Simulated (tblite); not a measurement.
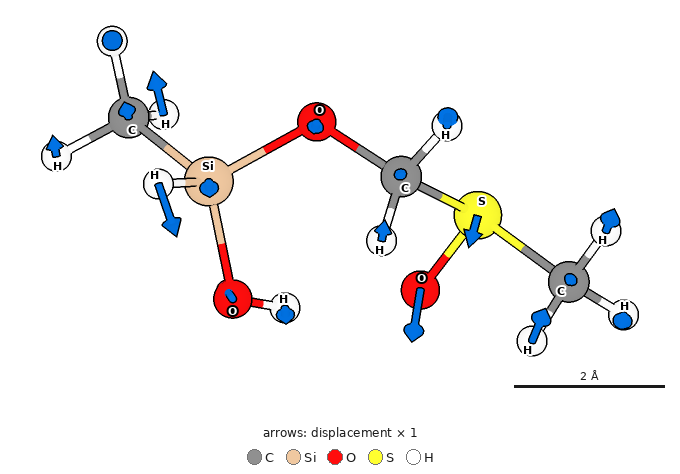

A relaxation of C$_{3}$H$_{10}$O$_{3}$SSi. The starting structure is drawn; blue arrows show the displacements, at their true length. The two geometries are superimposed by the best rigid fit.

Style: ball-and-stick. Shown from a free direction.

Theory: GFN2-xTB geometry optimisation, gas phase (tblite 0.8.0). 

### What happened in the run?

An O atom moves most after the best rigid fit: 1.03 Å. By element the largest moves are O 1.03 Å, H 0.83 Å, S 0.47 Å, Si 0.37 Å, C 0.31 Å. Some distances before and after: C–O 1.431 → 1.365 Å, O–Si 1.662 → 1.612 Å, C–Si 1.833 → 1.882 Å, C–S 1.839 → 1.877 Å. Bond angles that change, for instance: C–Si–O 111.9° → 102.8°, Si–O–C 119.1° → 126.3°, O–Si–O 108.6° → 113.2°. Groups turn about O–Si by about 80°, O–Si by about 25°. Over 179 geometry steps the energy falls by 29.3 kJ/mol.

The GFN2-xTB geometry optimisation behind this (18 atoms in its input) took 1.5 s (wall time) on one thread of Arm Neoverse V1, with a peak memory of 0.18 GiB. The host was shared, so the time is rough.
